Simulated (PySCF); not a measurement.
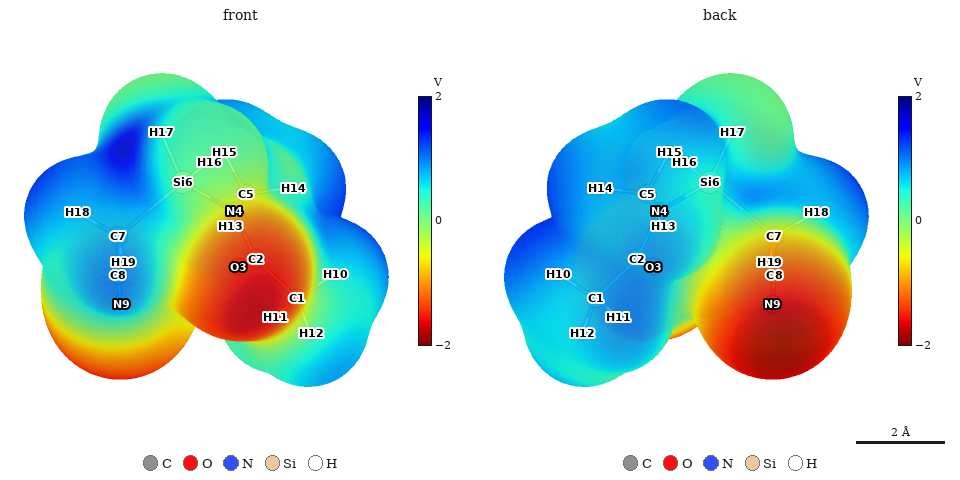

*C₅H₁₀N₂OSi (SMILES CC(=O)N(C)[SiH2]CC#N). The electrostatic potential painted on the density surface at 0.002 e/bohr³, seen from the front and from behind; the colour scale runs from red (negative) to blue (positive).*

Geometry: GFN2-xTB.

Level of theory: PBE0/pcSseg-1, SCF density, gas phase, non-relativistic in PySCF 2.14.0.

```yaml
atoms:
  - { symbol: C, position_ang: [-2.0539, 1.0319, -0.8149] }
  - { symbol: C, position_ang: [-0.9597, 0.6393, 0.1217] }
  - { symbol: O, position_ang: [-0.4598, 1.3956, 0.9574] }
  - { symbol: N, position_ang: [-0.4359, -0.5882, 0.0992] }
  - { symbol: C, position_ang: [-0.8357, -1.6279, -0.8085] }
  - { symbol: Si, position_ang: [0.9035, -0.5292, 1.2622] }
  - { symbol: C, position_ang: [2.2742, 0.6396, 0.5953] }
  - { symbol: C, position_ang: [2.0680, 0.8215, -0.8038] }
  - { symbol: N, position_ang: [1.8512, 0.9313, -1.9230] }
  - { symbol: H, position_ang: [-2.9062, 0.3640, -0.7049] }
  - { symbol: H, position_ang: [-1.6887, 0.9586, -1.8381] }
  - { symbol: H, position_ang: [-2.3583, 2.0545, -0.6114] }
  - { symbol: H, position_ang: [-0.6202, -1.3434, -1.8414] }
  - { symbol: H, position_ang: [-1.9036, -1.8376, -0.7142] }
  - { symbol: H, position_ang: [-0.2779, -2.5293, -0.5689] }
  - { symbol: H, position_ang: [0.5019, -0.2904, 2.6367] }
  - { symbol: H, position_ang: [1.4100, -1.9069, 1.1136] }
  - { symbol: H, position_ang: [3.2629, 0.2158, 0.7654] }
  - { symbol: H, position_ang: [2.2182, 1.6102, 1.0853] }
```

Question: Where is the surface potential most negative and most positive?

Answer: The most negative region (about −1.9 V, or −44 kcal/mol for a unit charge) lies over N9, the most positive (about +1.6 V, or +37 kcal/mol for a unit charge) over Si6. N9 is a likely acceptor of a hydrogen bond.

The PBE0/pcSseg-1 NMR shielding run behind this (19 atoms in its input) needed 2 min on one thread of AMD EPYC, with a peak memory of 1 GiB. The host was shared with other jobs.
